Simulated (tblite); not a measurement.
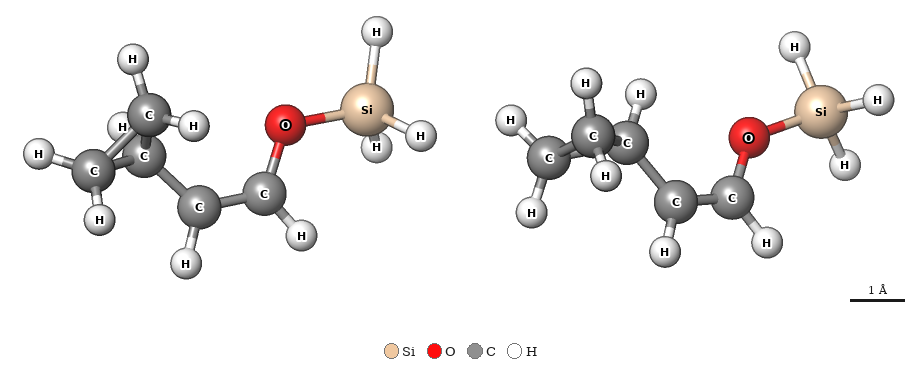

Two geometries of C₅H₁₀OSi, drawn at one scale. One is the start of a relaxation, the other its converged end. The picture is a ball-and-stick view, seen at a tilt.

Theory: GFN2-xTB geometry optimisation, gas phase (tblite 0.8.0). 

**Which geometry has the lower energy?**

The right one is the relaxed one. The energy falls by 31.1 kJ/mol in 122 geometry steps. The atom that moves furthest after the best rigid fit is an H atom (1.45 Å). Largest moves by element: H 1.45 Å, C 0.68 Å, Si 0.42 Å, O 0.35 Å. Some distances before and after: O–Si 1.673 → 1.623 Å, H–Si 1.490 → 1.453 Å, C–O 1.379 → 1.352 Å, C–H 1.097 → 1.079 Å. Among the angles between lasting bonds that change: Si–O–C 119.8° → 132.7°, O–Si–H 109.5° → 99.2°, H–Si–H 109.2° → 113.8°. Among other motions, torsion angles change about C–C by about 65°.

The GFN2-xTB geometry optimisation behind this (17 atoms in its input) needed 0.8 s of wall time on one thread of Arm Neoverse V1, with a peak memory of 0.18 GiB. The host was shared with other jobs, which can slow a run.
